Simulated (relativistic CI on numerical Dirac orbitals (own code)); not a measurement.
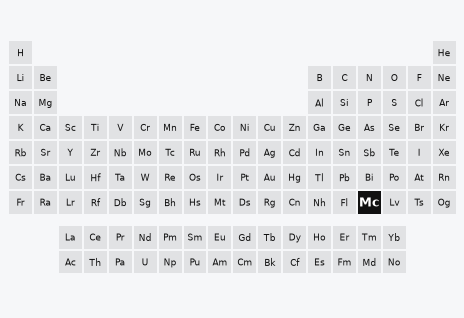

The place of moscovium in the periodic table.

# Run report: Mc, relativistic CI calculation

System: Mc.
Method: Dirac-Coulomb-Breit CI, KLI orbitals optimised for each configuration, model QED (radiative potential, 1s self-energy scaled to tabulated hydrogen-like ionisation energies), numerical settings as typed (relativistic CI on numerical Dirac orbitals, in-house).

What the run reported:

- outcome: refused by the program
- hardware: 1 CPU thread, shared host

What went wrong:

One thing in this input was made wrong on purpose: charge. The program refused the input; the driver noted: configuration [Rn] 5f14 6d10 7s2 7p3 has 115 electrons, the ion has 114.

Input:
```
atom Mc  Z=115  charge=1  electrons=114
nucleus A=290  rms_radius_fm=6.1036
hamiltonian dirac-coulomb  breit=on  qed=on  c_scale=1
orbitals kli  potential=per-configuration
slater_scale 1
correlation none
mixing on
grid step=0.0125 r_max=323.6
scf mixing=0.4 start=green max_iterations=54 tolerance=2e-08 node_fill=0.05
configurations
  [Rn] 5f14 6d10 7s2 7p3
  [Rn] 5f14 6d10 7s2 7p2 7d
end
```

The run was one of a batch that the task file lists, launched with:
```bash
python <driver script> task.json out
```

The program writes its results to a structured record and prints no log; tables and figures of this report are taken from that record.
